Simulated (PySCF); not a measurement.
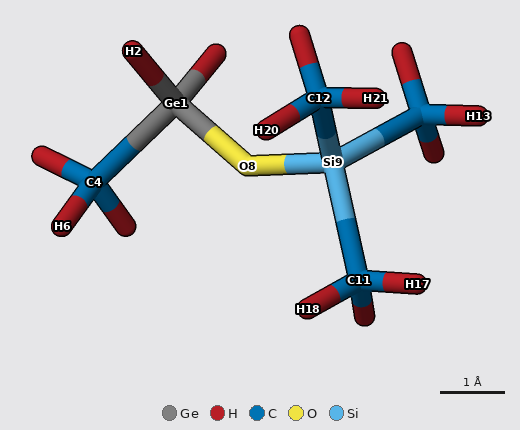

This is the input geometry for a relaxation of C4H14GeOSi. A stick model, seen at a tilt.

The start comes from GFN2-xTB. Its atoms were then displaced at random by about 0.03 Å.

Level of theory: PBE0-D3(BJ)/def2-SVP geometry optimisation, gas phase in PySCF 2.14.0, density-fitted response routines.

```xyz
21

Ge    0.3067    2.0907    0.2971
H     0.1665    2.2412    1.7855
H     1.6268    2.2924   -0.1748
C    -0.9044    3.3592   -0.6681
H    -0.7823    4.3791   -0.5113
H    -2.0329    3.1747   -0.3313
H    -0.9278    3.1581   -1.7265
O    -0.2094    0.5683   -0.1529
Si    0.0956   -1.0178    0.1057
C     1.8063   -1.3953   -0.6804
C    -1.3032   -1.9676   -0.8553
C     0.1247   -1.4696    1.9233
H     2.0089   -2.4001   -0.6282
H     2.5324   -0.7768   -0.2118
H     1.8147   -1.1860   -1.7703
H    -1.2993   -1.6439   -1.9095
H    -1.1206   -2.9980   -0.8268
H    -2.2814   -1.7188   -0.4478
H     0.8266   -0.8917    2.4486
H    -0.9403   -1.2682    2.3653
H     0.3057   -2.5140    2.0399
```

Q: What does the optimiser find from here?

A: After 13 geometry steps the energy has fallen by 1.128 eV. The atom that moves furthest after the best rigid fit is H5 (0.26 Å). By element the largest moves are H 0.26 Å, O 0.24 Å, Ge 0.15 Å, C 0.15 Å, Si 0.10 Å. Near-neighbour distances that change, for instance: Ge1–H3 1.416 → 1.546 Å, Ge1–O8 1.669 → 1.776 Å, C4–H6 1.192 → 1.099 Å, C10–H13 1.026 → 1.102 Å. Among the angles between lasting bonds that change: Ge1–C4–H5 118.6° → 110.8°, H13–C10–H14 114.4° → 107.6°, H5–C4–H6 102.7° → 108.9°.

Step by step:

```
step  E − E(0), eV
   0        0.0000
   1       -1.0793
   2       -1.1144
   3       -1.1212
   4       -1.1225
   5       -1.1248
   6       -1.1257
   7       -1.1267
   8       -1.1271
   9       -1.1274
  10       -1.1275
  11       -1.1276
  12       -1.1277
  13       -1.1279
```

The structure at the end:

```xyz
21

Ge    0.1628    2.1327    0.3295
H    -0.0462    2.2905    1.8521
H     1.6732    2.2044    0.0078
C    -0.8571    3.4298   -0.6886
H    -0.5381    4.4543   -0.4481
H    -1.9267    3.3255   -0.4578
H    -0.7094    3.2534   -1.7635
O    -0.4498    0.5391   -0.1599
Si    0.0237   -1.0498    0.0422
C     1.7067   -1.3087   -0.7505
C    -1.2685   -2.1018   -0.8105
C     0.1077   -1.4604    1.8727
H     2.0260   -2.3604   -0.6758
H     2.4795   -0.6906   -0.2660
H     1.6800   -1.0376   -1.8177
H    -1.3320   -1.8467   -1.8798
H    -1.0324   -3.1746   -0.7287
H    -2.2620   -1.9357   -0.3655
H     0.8733   -0.8572    2.3866
H    -0.8596   -1.2686    2.3633
H     0.3621   -2.5213    2.0288
```

The end point in the same view:

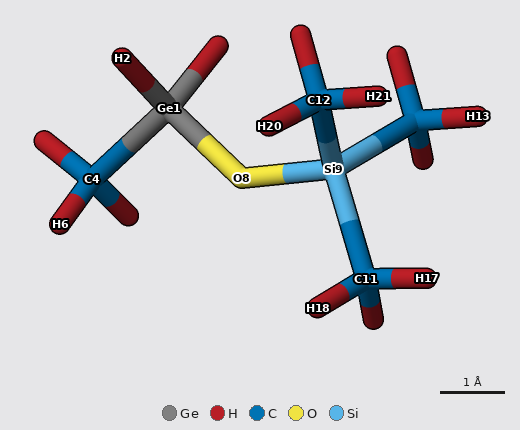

Run time: the PBE0-D3(BJ)/def2-SVP geometry optimisation behind this (21 atoms in its input) took 2.6 min on 2 threads of Intel Xeon at 2.6 GHz, with a peak memory of 0.9 GiB. The host was shared with other jobs.
